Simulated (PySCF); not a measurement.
# C$_{3}$H$_{12}$OSi$_{2}$ (SMILES C[SiH2]CCO[SiH3]): what the fields show

```xyz
18

C    -3.1484   -0.2216   -0.0877
Si   -1.2702   -0.2805   -0.3823
C    -0.4127    0.4006    1.1819
C     1.0193    0.7502    0.8243
O     1.5153   -0.2378   -0.0361
Si    3.0334   -0.4735   -0.5459
H    -3.4376   -0.8051    0.7813
H    -3.6803   -0.6244   -0.9429
H    -3.5025    0.7933    0.0673
H    -0.9448    0.5729   -1.5326
H    -0.8669   -1.6668   -0.6311
H    -0.4139   -0.3610    1.9617
H    -0.9115    1.2792    1.5884
H     1.0524    1.7168    0.3056
H     1.6605    0.8267    1.7120
H     2.8256   -1.6620   -1.3548
H     3.5336    0.6787   -1.3048
H     3.9402   -0.6795    0.5898
```

Geometry: GFN2-xTB.

Level of theory: PBE0/pcSseg-1, SCF density, gas phase, non-relativistic in PySCF 2.14.0.

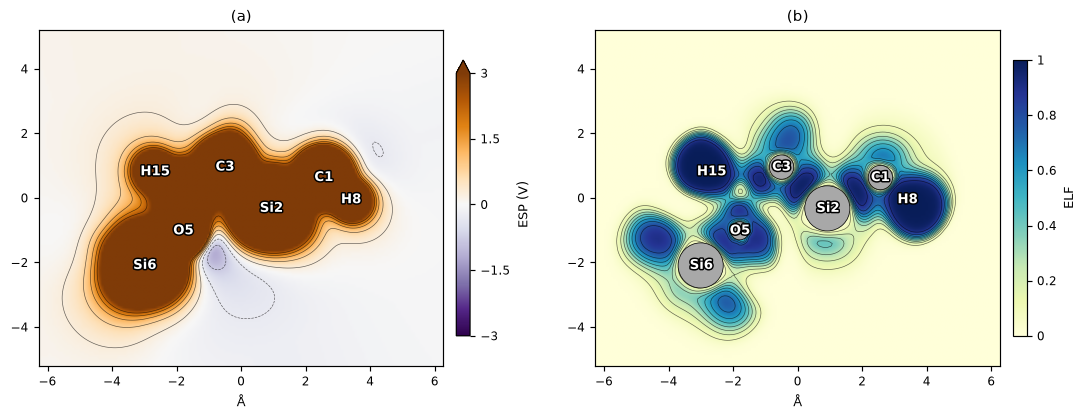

Figure 1. (a) molecular electrostatic potential; (b) ELF on the plane of atoms C1, Si2 and C3. Grey discs cover the atomic cores in the ELF map.

> What do the fields say about this system?

- Atoms in the plane: C, Si, O and H.
- Si–O (1.62 Å): the ELF peaks at about 0.85 between the atoms (a short, strongly polar bond).
- C–Si (1.90 Å): the ELF peaks at about 0.95 between the atoms; localised, covalent bonding.
- C–H (1.08 Å): the ELF climbs to about 1 towards the hydrogen, as it does in any bond to H; an ordinary covalent bond to hydrogen.
- The ELF also peaks beside O5, away from the bonds: lone-pair regions.
- In this plane, outside the dense part of the molecule, the potential is most negative (−1.2 V) near O5.

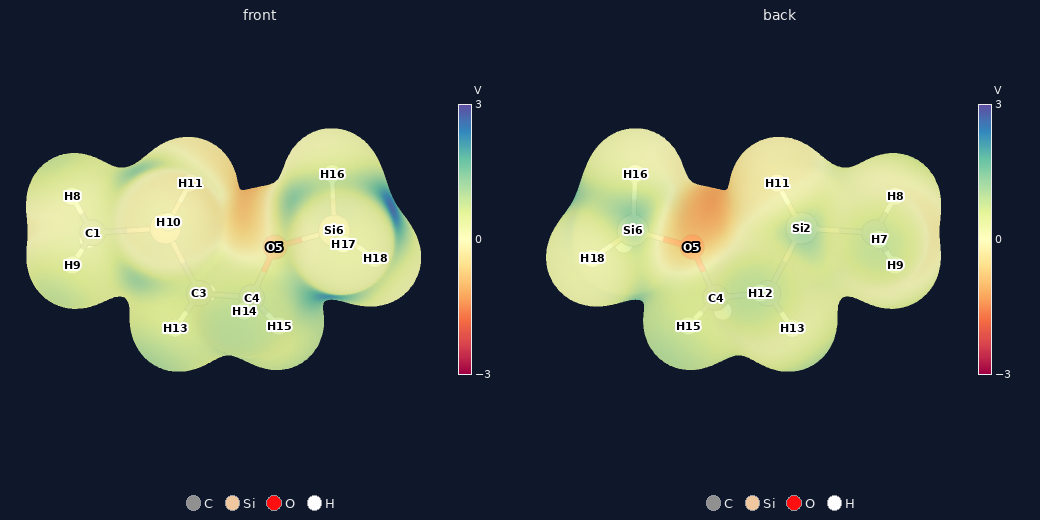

Figure 2. The molecular electrostatic potential painted on the density surface at 0.004 e/bohr³, seen from the front and from behind; the colour scale runs from red (negative) to blue (positive).

> Describe the electrostatic potential map.

The most negative region (about −1.2 V) lies over O5, the most positive (about +2.3 V) over Si6. O5 is a likely acceptor of a hydrogen bond.

Run time: the PBE0/pcSseg-1 NMR shielding run behind this (18 atoms in its input) took 52 s of wall time on one thread of Arm Neoverse V1, with a peak memory of 0.79 GiB. The host was shared with other jobs.
